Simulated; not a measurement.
# The Zr2CO2 MXene monolayer between two gates

Aim: charge, voltage and capacitance of the Zr2CO2 MXene monolayer in a field-effect set-up.

Calculated with an electronic-structure code; plane-wave DFT, PBE-D3(BJ), built-in PAW.

## Step 1: The structure

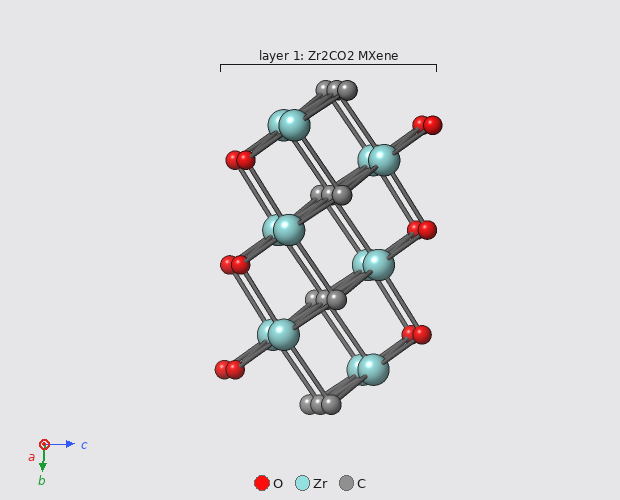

Start, viewed from the side, with the c axis across the page; oxygen red, zirconium light teal, carbon grey. 2×3×1 cells are drawn. Some periodic images of atoms are drawn too.

The cell holds 5 atoms: 2 O, 2 Zr and 1 C. Cell: a = 3.289 Å, b = 3.289 Å, c = 40.953 Å, α = 90.0°, β = 90.0°, γ = 120.0°. Vacuum lies along c.

## Step 2: Relaxation

The starting cell is a guess, so the in-plane lattice and the atoms are relaxed first, with the slab cut off from its images along the normal.

input.yaml

```yaml
crystal:
  lattice:
    - [3.289, 0.0, 0.0]
    - [-1.6445, 2.848357553, 0.0]
    - [0.0, 0.0, 40.9529467957]
  atoms:
    - { symbol: O, position: [0.3333333333, 0.6666666667, 0.4395288107] }
    - { symbol: Zr, position: [0.6666666667, 0.3333333333, 0.4683111504] }
    - { symbol: C, position: [0.0, 0.0, 0.5] }
    - { symbol: Zr, position: [0.3333333333, 0.6666666667, 0.5316888496] }
    - { symbol: O, position: [0.6666666667, 0.3333333333, 0.5604711893] }
  periodic: [true, true, false]
kpoints:
  mp_grid: { grid: [12, 12, 1] }
hamiltonian:
  xc: pbe
  dispersion: d3bj
scf:
  occupations: { method: fermi_dirac, width: 0.05 }
  convergence: { dr2_threshold: 1.0e-09 }
relax:
  f_tol: 0.004
  max_steps: 90
  cell: {}
output:
  write_potential: true
  write_density: true
  volumetric_format: npy
```

Started as:

```
> dft run input.yaml --threads 4 --pin off --max-ram 6144MiB --backend cpu --events-out ev --progress --plain --runs-dir out
```

Numbers of over 12 decimals in the logs are rounded to 6 here.

What it wrote:

```text
Warning: relax.cell: scf.convergence.dr2_threshold = 1e-9 eV is looser than the 2.23622978781e-10 eV advised for a relaxation that steers and ends on the stress (1e-10 eV for each atom of the cell: 5, times the square of relax.cell.stress_2d_tol = 0.05 N/m over 15.0 Å (the atoms' height at the walk's start and 5 Å past either face), 3.344e-2 GPa, over a crystal's default 0.05). What an SCF threshold leaves in a stress goes as its square root, and in the free energy as the threshold itself, and one threshold admits the most on a small cell: [figures from the program's tests cut] Set scf.convergence.dr2_threshold to 2.23622978781e-10 eV or tighter. [rest of the remark cut]
Engine: dft, aarch64-unknown-linux-gnu
Pseudopotentials: kind: paw
Pseudopotential: O, paw, valence charge 6, recommended cutoff 420 eV (normal), O.paw
Pseudopotential: Zr, paw, valence charge 12, recommended cutoff 420 eV (normal), Zr.paw
Pseudopotential: C, paw, valence charge 4, recommended cutoff 420 eV (normal), C.paw
Functional definition: PBE
  parameter kappa = 0.804
  parameter beta = 0.066725
  exchange = pbe_x(kappa = kappa, mu = beta*pi^2/3)
  correlation = pbe_c(beta = beta)
Crystal: 5 atoms, lattice volume = 383.657 Å³
Basis set: ecut = 420 eV, 7625 PW (Γ), exchange–correlation on 48×48×576 points (8 copies of the dense FFT grid, shifted against one another)
Bands: 25, of which v1, the nominal top of the filled ones, is band 20 counted from 1 (19 counted from 0)
Symmetry: 12 space group operations
Space group: P-3m1 (ITA 164), of the structure as read, at distance tolerance 7.3e-5 Å
k-points: 19 of 144
Non-local potential: O, projectors of the file, l = 0: 2, l = 1: 2, l = 2: 1
Non-local potential: Zr, projectors of the file, l = 0: 3, l = 1: 2, l = 2: 2, l = 3: 2
Non-local potential: C, projectors of the file, l = 0: 2, l = 1: 2, l = 2: 1
PAW form: soft (Blöchl's): semilocal exchange-correlation on the pseudo side does not see the compensation charge
PAW one-centre angular grid: O, 110 points (default); XC on 64 Gauss nodes
PAW one-centre angular grid: Zr, 590 points (default); XC on 64 Gauss nodes
PAW one-centre angular grid: C, 110 points (default); XC on 64 Gauss nodes
Initial density: superposition of atomic densities (neutral atoms: chi_scale 0, normalization atom), corrected by the library's trained network
Initial wavefunctions: pseudopotential atomic-orbital guess
Functional: x = pbe(κ = 0.804, μ = 0.219515), c = pbe(β = 0.066725)
SCF iter   1: F=—  HF=-9759.728690 eV  |F-HF|=—  |Δ(HF+E_count)|=         —  Δρ=2.13e-3  dr2=2.29e-2  ethr=1.77e-3  ⟨swp⟩=11.1  Hψ=3379  notcnv=0
preconditioner: auto → Resta (q_TF=auto, 1.872 Å⁻¹)  ε∞=2.1  [insulator: Δε(μ)=0.760 eV  Ē_g=8.987 eV  σ=0.050 eV  W_gap=1.00  n_scr=24 (ndim 8)  ℏωp=9.3 eV  f_vac=0.805  D(μ)=0.00/eV (n_scr^D=0)  ε∞_Penn≈2.1  vacuum switching on, ρ_ref=5.9e-3 e/Å³]
SCF iter   2: F=—  HF=-9759.725423 eV  |F-HF|=—  |Δ(HF+E_count)|=   3.27e-3  Δρ=1.48e-3  dr2=9.15e-3  ethr=5.72e-5  ⟨swp⟩=3.2  Hψ=1238  notcnv=0  defer=10
SCF iter   3: F=—  HF=-9759.724697 eV  |F-HF|=—  |Δ(HF+E_count)|=   7.27e-4  Δρ=7.95e-4  dr2=3.37e-3  ethr=2.29e-5  ⟨swp⟩=2.9  Hψ=849  notcnv=0  defer=10
SCF iter   4: F=—  HF=-9759.724773 eV  |F-HF|=—  |Δ(HF+E_count)|=   7.62e-5  Δρ=3.33e-4  dr2=4.66e-4  ethr=8.42e-6  ⟨swp⟩=2.7  Hψ=740  notcnv=0  defer=10
SCF iter   5: F=—  HF=-9759.725111 eV  |F-HF|=—  |Δ(HF+E_count)|=   3.38e-4  Δρ=1.09e-4  dr2=4.44e-5  ethr=1.17e-6  ⟨swp⟩=2.9  Hψ=916  notcnv=0  defer=10
SCF iter   6: F=—  HF=-9759.725312 eV  |F-HF|=—  |Δ(HF+E_count)|=   2.02e-4  Δρ=3.05e-5  dr2=4.30e-6  ethr=1.11e-7  ⟨swp⟩=3.3  Hψ=969  notcnv=0  defer=10
SCF iter   7: F=—  HF=-9759.725318 eV  |F-HF|=—  |Δ(HF+E_count)|=   6.00e-6  Δρ=5.17e-6  dr2=1.22e-7  ethr=1.07e-8  ⟨swp⟩=3.5  Hψ=960  notcnv=0  defer=10
SCF iter   8: F=—  HF=-9759.725314 eV  |F-HF|=—  |Δ(HF+E_count)|=   4.05e-6  Δρ=1.16e-6  dr2=5.88e-9  ethr=3.04e-10  ⟨swp⟩=3.4  Hψ=1060  notcnv=0  defer=10
SCF iter   9: F=-9759.725314 eV  HF=-9759.725314 eV  |F-HF|=1.27e-10  |Δ(HF+E_count)|=  8.99e-10  Δρ=1.52e-7  dr2=7.03e-11  ethr=2.50e-12  ⟨swp⟩=13.7  Hψ=4369  notcnv=0
SCF 1 converged in 9 iterations: F = -9759.725314 eV  dr2 = 7.03e-11
  greatest PAW one-centre occupation: 0.995 electrons in one spin orbital (limit 2), on the Zr atom at site 3 (counted from 0), in its partial waves of l = 0
relax step   1: F+E_penalty+E_count = -9759.72531409 eV  Δ(F+E_penalty+E_count) = +0.000e0 eV  max|allowed force component| = 4.909e0 eV/Å  Δτ_max = 0.0000 Å  P = -4.155 N/m  Ω = 383.657 Å³  fix = [c, alpha, beta]  reactions: c -0.000 N/m  (9 SCF iters, accepted)
Crystal: 5 atoms, lattice volume = 383.815 Å³
Initial density: handed on by an earlier stage of this run
Initial wavefunctions: those handed on with the density
iter 1 solved again at ethr=1.96e-3 eV; its pass at ethr=3.10e-3 eV (dr2=7.84e-1 eV) is discarded
SCF iter   1: F=—  HF=-9760.748934 eV  |F-HF|=—  |Δ(HF+E_count)|=         —  Δρ=1.31e-2  dr2=7.90e-1  ethr=1.96e-3  ⟨swp⟩=1.2  Hψ=4467  notcnv=0
preconditioner: auto → Resta (q_TF=auto, 1.872 Å⁻¹)  ε∞=1.9  [insulator: Δε(μ)=0.692 eV  Ē_g=9.571 eV  σ=0.050 eV  W_gap=1.00  n_scr=24 (ndim 8)  ℏωp=9.3 eV  f_vac=0.800  D(μ)=0.00/eV (n_scr^D=0)  ε∞_Penn≈1.9  vacuum switching on, ρ_ref=6.6e-3 e/Å³]
SCF iter   2: F=—  HF=-9760.513961 eV  |F-HF|=—  |Δ(HF+E_count)|=   2.35e-1  Δρ=4.98e-3  dr2=1.46e-1  ethr=1.96e-3  ⟨swp⟩=3.2  Hψ=933  notcnv=0
SCF iter   3: F=—  HF=-9760.500997 eV  |F-HF|=—  |Δ(HF+E_count)|=   1.30e-2  Δρ=4.55e-3  dr2=9.05e-2  ethr=3.64e-4  ⟨swp⟩=4.6  Hψ=1163  notcnv=0  defer=1
SCF iter   4: F=—  HF=-9760.485663 eV  |F-HF|=—  |Δ(HF+E_count)|=   1.53e-2  Δρ=1.19e-3  dr2=3.96e-3  ethr=2.26e-4  ⟨swp⟩=2.9  Hψ=941  notcnv=0
SCF iter   5: F=—  HF=-9760.486623 eV  |F-HF|=—  |Δ(HF+E_count)|=   9.60e-4  Δρ=7.25e-4  dr2=2.12e-3  ethr=9.89e-6  ⟨swp⟩=3.4  Hψ=1151  notcnv=0
SCF iter   6: F=—  HF=-9760.486331 eV  |F-HF|=—  |Δ(HF+E_count)|=   2.92e-4  Δρ=2.25e-4  dr2=1.15e-4  ethr=5.30e-6  ⟨swp⟩=2.8  Hψ=765  notcnv=0
SCF iter   7: F=—  HF=-9760.486349 eV  |F-HF|=—  |Δ(HF+E_count)|=   1.84e-5  Δρ=1.15e-4  dr2=4.48e-5  ethr=2.88e-7  ⟨swp⟩=3.2  Hψ=1094  notcnv=0
SCF iter   8: F=—  HF=-9760.486373 eV  |F-HF|=—  |Δ(HF+E_count)|=   2.33e-5  Δρ=3.95e-5  dr2=4.39e-6  ethr=1.12e-7  ⟨swp⟩=3.2  Hψ=905  notcnv=0
SCF iter   9: F=—  HF=-9760.486371 eV  |F-HF|=—  |Δ(HF+E_count)|=   1.20e-6  Δρ=1.16e-5  dr2=4.71e-7  ethr=1.10e-8  ⟨swp⟩=2.5  Hψ=945  notcnv=0
SCF iter  10: F=—  HF=-9760.486368 eV  |F-HF|=—  |Δ(HF+E_count)|=   3.72e-6  Δρ=5.40e-7  dr2=1.37e-9  ethr=1.18e-9  ⟨swp⟩=3.3  Hψ=908  notcnv=0
[...]
SCF iter   3: F=—  HF=-9760.606285 eV  |F-HF|=—  |Δ(HF+E_count)|=   8.79e-3  Δρ=2.92e-3  dr2=3.41e-2  ethr=2.14e-4  ⟨swp⟩=3.0  Hψ=1098  notcnv=0  defer=2
SCF iter   4: F=—  HF=-9760.601996 eV  |F-HF|=—  |Δ(HF+E_count)|=   4.29e-3  Δρ=6.34e-4  dr2=8.76e-4  ethr=8.52e-5  ⟨swp⟩=2.6  Hψ=816  notcnv=0  defer=2
SCF iter   5: F=—  HF=-9760.602260 eV  |F-HF|=—  |Δ(HF+E_count)|=   2.64e-4  Δρ=2.89e-4  dr2=4.08e-4  ethr=2.19e-6  ⟨swp⟩=3.3  Hψ=1062  notcnv=0  defer=2
SCF iter   6: F=—  HF=-9760.602183 eV  |F-HF|=—  |Δ(HF+E_count)|=   7.67e-5  Δρ=9.44e-5  dr2=1.81e-5  ethr=1.02e-6  ⟨swp⟩=2.7  Hψ=791  notcnv=0  defer=2
SCF iter   7: F=—  HF=-9760.602227 eV  |F-HF|=—  |Δ(HF+E_count)|=   4.39e-5  Δρ=2.02e-5  dr2=1.42e-6  ethr=4.53e-8  ⟨swp⟩=3.3  Hψ=1026  notcnv=0  defer=2
SCF iter   8: F=—  HF=-9760.602212 eV  |F-HF|=—  |Δ(HF+E_count)|=   1.58e-5  Δρ=3.47e-6  dr2=3.54e-8  ethr=3.54e-9  ⟨swp⟩=3.5  Hψ=1015  notcnv=0  defer=2
SCF iter   9: F=—  HF=-9760.602212 eV  |F-HF|=—  |Δ(HF+E_count)|=   5.16e-8  Δρ=9.32e-7  dr2=1.61e-9  ethr=8.85e-11  ⟨swp⟩=3.4  Hψ=1041  notcnv=0  defer=2
SCF iter  10: F=-9760.602212 eV  HF=-9760.602212 eV  |F-HF|=4.73e-11  |Δ(HF+E_count)|=   1.57e-9  Δρ=1.77e-7  dr2=1.18e-10  ethr=2.50e-12  ⟨swp⟩=12.2  Hψ=3908  notcnv=0
SCF 3 converged in 10 iterations: F = -9760.602212 eV  dr2 = 1.18e-10
relax step   3: F+E_penalty+E_count = -9760.60221166 eV  Δ(F+E_penalty+E_count) = -1.158e-1 eV  max|allowed force component| = 3.846e-1 eV/Å  Δτ_max = 0.1440 Å  P = -4.353 N/m  Ω = 397.671 Å³  energy of the carried Pulay correction = -6.430e-3 eV  fix = [c, alpha, beta]  reactions: c -0.000 N/m  (10 SCF iters, accepted)
[...]
relax step   4: F+E_penalty+E_count = -9760.69357713 eV  Δ(F+E_penalty+E_count) = -9.137e-2 eV  max|allowed force component| = 1.160e-1 eV/Å  Δτ_max = 0.0965 Å  P = +0.174 N/m  Ω = 383.231 Å³  energy of the carried Pulay correction = +1.991e-4 eV  fix = [c, alpha, beta]  reactions: c +0.000 N/m  (9 SCF iters, accepted)
[...]
relax step   5: F+E_penalty+E_count = -9760.69415701 eV  Δ(F+E_penalty+E_count) = -5.799e-4 eV  max|allowed force component| = 2.838e-3 eV/Å  Δτ_max = 0.0069 Å  P = +0.066 N/m  Ω = 383.953 Å³  energy of the carried Pulay correction = -1.379e-4 eV  fix = [c, alpha, beta]  reactions: c +0.000 N/m  (8 SCF iters, accepted)
[...]
relax step   6: F+E_penalty+E_count = -9760.69409082 eV  Δ(F+E_penalty+E_count) = +6.619e-5 eV  max|allowed force component| = 6.663e-4 eV/Å  Δτ_max = 0.0008 Å  P = +0.000 N/m  Ω = 384.116 Å³  energy of the carried Pulay correction = -2.140e-4 eV  fix = [c, alpha, beta]  reactions: c +0.000 N/m  (6 SCF iters, accepted)
Initial wavefunctions: pseudopotential atomic-orbital guess (no wavefunctions were taken with the density)
iter 1 solved again at ethr=3.33e-8 eV; its pass at ethr=3.10e-3 eV (dr2=1.33e-5 eV) is discarded
SCF iter   1: F=—  HF=-9760.694152 eV  |F-HF|=—  |Δ(HF+E_count)|=         —  Δρ=1.02e-5  dr2=1.46e-8  ethr=3.33e-8  ⟨swp⟩=7.7  Hψ=5959  notcnv=0
preconditioner: auto → Resta (q_TF=auto, 1.871 Å⁻¹)  ε∞=1.9  [insulator: Δε(μ)=0.950 eV  Ē_g=9.550 eV  σ=0.050 eV  W_gap=1.00  n_scr=24 (ndim 8)  ℏωp=9.3 eV  f_vac=0.810  D(μ)=0.00/eV (n_scr^D=0)  ε∞_Penn≈1.9  vacuum switching on, ρ_ref=6.6e-3 e/Å³]
SCF iter   2: F=—  HF=-9760.694260 eV  |F-HF|=—  |Δ(HF+E_count)|=   1.08e-4  Δρ=5.06e-6  dr2=4.02e-9  ethr=3.65e-11  ⟨swp⟩=4.7  Hψ=1483  notcnv=0
SCF iter   3: F=—  HF=-9760.694317 eV  |F-HF|=—  |Δ(HF+E_count)|=   5.70e-5  Δρ=1.25e-6  dr2=3.20e-9  ethr=1.00e-11  ⟨swp⟩=4.2  Hψ=1037  notcnv=0
SCF iter   4: F=-9760.694323 eV  HF=-9760.694322 eV  |F-HF|=3.08e-7  |Δ(HF+E_count)|=   5.50e-6  Δρ=2.39e-7  dr2=1.69e-10  ethr=2.50e-12  ⟨swp⟩=15.5  Hψ=4602  notcnv=0
SCF 7 converged in 4 iterations: F = -9760.694323 eV  dr2 = 1.69e-10
relax step   7: F+E_penalty+E_count = -9760.69432276 eV  Δ(F+E_penalty+E_count) = -2.319e-4 eV  max|allowed force component| = 7.039e-4 eV/Å  Δτ_max = 0.0000 Å  P = +0.012 N/m  Ω = 384.116 Å³  fix = [c, alpha, beta]  reactions: c +0.000 N/m  stress off target by 1.20e-2 N/m on what of the cell is left free  SCF on the basis re-selected at this cell (its energy is not comparable with the rows above)  (4 SCF iters)
basis re-selected at this cell: Δ(F+E_penalty+E_count) = -2.319e-4 eV, ΔP = +0.012 N/m vs the last step (what re-selecting the basis moved, of the pressure what is left beyond the Pulay correction that the steps carried, after the strain that the cell walked since its last selection, with what the two solves' SCF thresholds leave and, on support functions, any second-order correction that the steps lacked; it is no m [...]
WARN: The output density's exchange-correlation potential varies sharply where the density is thin. Do not read a vacuum level from v_tot or v_xc, or from such a field of the output density. On a cell that repeats whose density bears no net charge and no dipole along the vacuum's axis use v_es (v_loc + v_h of the components); under efield.dipole_correction with no amplitude use v_es + v_field, which holds any externa [...]
SCF converged after 4 iterations
Free energy (F): -9760.694323 eV
Harris-Foulkes:  -9760.694322 eV  (|F-HF|=3.08e-7)
Internal energy: -9760.694319 eV  (E = F + TS)
E sigma→0 (E₀):  -9760.694321 eV
Entropy (-TS):   -0.000004 eV (-0.001 meV/atom)
Fermi energy:    -4.929075 eV
--- Per-component energies (eV) ---
  E_band       = -884.289505
  E_kinetic    = 1108.997877
  E_local      = -129180.285446  (includes V_loc(G=0)·N_el)
  E_nonlocal   = 275.555924
  E_hartree    = 63890.439117
  E_xc         = -522.611369
  E_vxc        = -634.398187  (∫ρ·V_xc dr)
  E_paw        = -6320.558619  (= ΣΔE_a)
  E_vpaw       = -235.043779  (= ΣTr[D̂ρ^β])
  E_aug_tail   = 0.004967  (compensation charges beyond the density's cutoff)
  E_ewald      = 60988.816028
  E_disp       = -1.052798  (pairwise vdW)
  E_smearing   = -0.000004  (= −TS)
  E_closure    = 0.000000  (closes the sum)
  Σ components = -9760.694323   (vs F -9760.694323, Δ=0.00e0)
--- Forces (eV/Å), atoms counted from 1 ---
  atom   1  O     -0.00000000     0.00000000    -0.00007300
  atom   2  Zr    -0.00000000     0.00000000    -0.00070385
  atom   3  C      0.00000000    -0.00000000     0.00000000
  atom   4  Zr    -0.00000000    -0.00000000     0.00070385
  atom   5  O      0.00000000    -0.00000000     0.00007300
  max |Σ_I F_I| component: 3.70e-17 eV/Å
--- 2D stress c σ (N/m, compression-positive) ---
        0.012024      -0.000000      -0.000000
        0.000000       0.012024       0.000000
       -0.000000       0.000000       0.000000
  P = ½ c Tr σ = 0.0120 N/m
--- Band table (eV; the first three rows and the last of 19) ---
  k-point 0: bands = [... 16 lower, -9.5417, -6.5698, -5.3792, -5.3792, -3.5129, -3.5129, -3.0907, -2.0911, ... 1 higher]
  k-point 1: bands = [... 16 lower, -9.4290, -6.4448, -5.9210, -5.6368, -3.5233, -3.1921, -2.9866, -2.0514, ... 1 higher]
  k-point 2: bands = [... 16 lower, -9.1912, -6.9147, -6.2855, -6.0677, -3.8435, -2.6631, -2.5442, -1.7993, ... 1 higher]
  k-point 18: bands = [... 16 lower, -9.0088, -7.6591, -7.6332, -7.6332, -3.2063, -2.2778, -2.2778, -1.4564, ... 1 higher]
  the weakly bound empty levels are not read free of the cell's end (no_gap_told)
--- Relaxed structure (6 steps of the walk, 6 accepted, 1 SCFs on fresh bases) ---
  F+E_penalty+E_count = -9760.69432276 eV   max|allowed force component| = 7.039e-4 eV/Å   (the final SCF, on the basis selected at the relaxed cell)
  cell:  # Å, volume = 384.1156 Å³
    - [3.290963, 0.0, 0]
    - [-1.645482, 2.850058, 0]
    - [0, 0, 40.9529467957]
  atoms:
    - { symbol: O, position: [0.333333, 0.666667, 0.443375] }
    - { symbol: Zr, position: [0.666667, 0.333333, 0.465950] }
    - { symbol: C, position: [0, 0, 0.5] }
    - { symbol: Zr, position: [0.333333, 0.666667, 0.534050] }
    - { symbol: O, position: [0.666667, 0.333333, 0.556625] }
```

It took 38 s on 4 threads of Arm Neoverse V1, shared host; peak memory 0.79 GiB; 2.3 min of CPU time.

The steps of the relaxation:

```
step  energy less that of the first step (eV)  largest force component (eV/Å)  volume (Å³)
   1                                   0.0000                          4.9089       383.66
   2                                  -0.7611                          2.2770       383.81
   3                                  -0.8769                          0.3846       397.67
   4                                  -0.9683                          0.1160       383.23
   5                                  -0.9688                          0.0028       383.95
   6                                  -0.9688                          0.0007       384.12
  7*                                  -0.9690                          0.0007       384.12
```

Relaxation steps marked * repeat the geometry before them on a plane-wave basis chosen anew for their cell, so energy and pressure can jump there.

The run keeps the 12 symmetry operations that it works with, so distortions that break them were not tested.

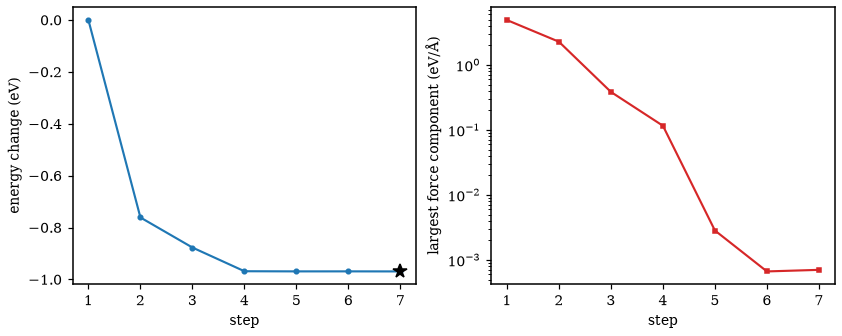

Energy and largest force along the relaxation. Stars mark steps on a basis chosen anew.

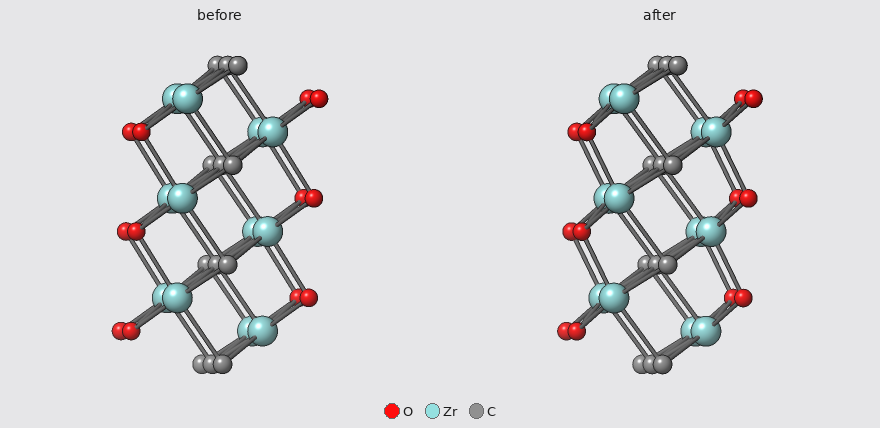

The structure before and after the relaxation, drawn at the same scale.

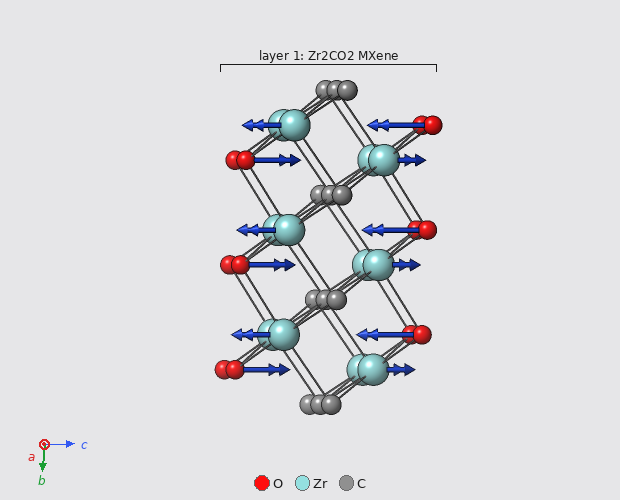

Displacements in the relaxation, exaggerated, measured against the changing cell; the longest in the cell stands for 0.16 Å. 2×3×1 cells are drawn. Some periodic images of atoms are drawn too.

```
cell as run  before  after  change
      a (Å)   3.289  3.291  +0.1 %
      b (Å)   3.289  3.291  +0.1 %
```

The atoms that moved most (Å, along periodic axes as changes of fractional coordinates times the final cell, across vacuum about the mean position):

```
atom     dx     dy      dz  length
  O5  0.000  0.000  -0.157   0.157
  O1  0.000  0.000   0.157   0.157
 Zr4  0.000  0.000   0.097   0.097
 Zr2  0.000  0.000  -0.097   0.097
```

The relaxed structure:

```xyz
5
Lattice="3.2910 0.0000 0.0000 -1.6455 2.8501 0.0000 0.0000 0.0000 40.9529" Properties=species:S:1:pos:R:3
O     0.0000    1.9000   18.1575
Zr    1.6455    0.9500   19.0820
C     0.0000    0.0000   20.4765
Zr    0.0000    1.9000   21.8709
O     1.6455    0.9500   22.7955
```

The lattice constant a goes from 3.289 to 3.291 Å.

(Continued in part 2 of 3.)

[Logs are printed without paths, hosts, clocks, repeated set-up lines and the standing remarks that a program may print on its own settings, such as how far it seeks lower states.]

[Hosts, paths, dates, database ids (printed as entryN), source tags and the programs' standing remarks are cut or masked in the printed files.]

[Maps of the electrostatic potential energy from the program leave out the sawtooth potential of an applied field or a dipole correction, so their vacuum need not be flat; planar profiles and work functions include it.]
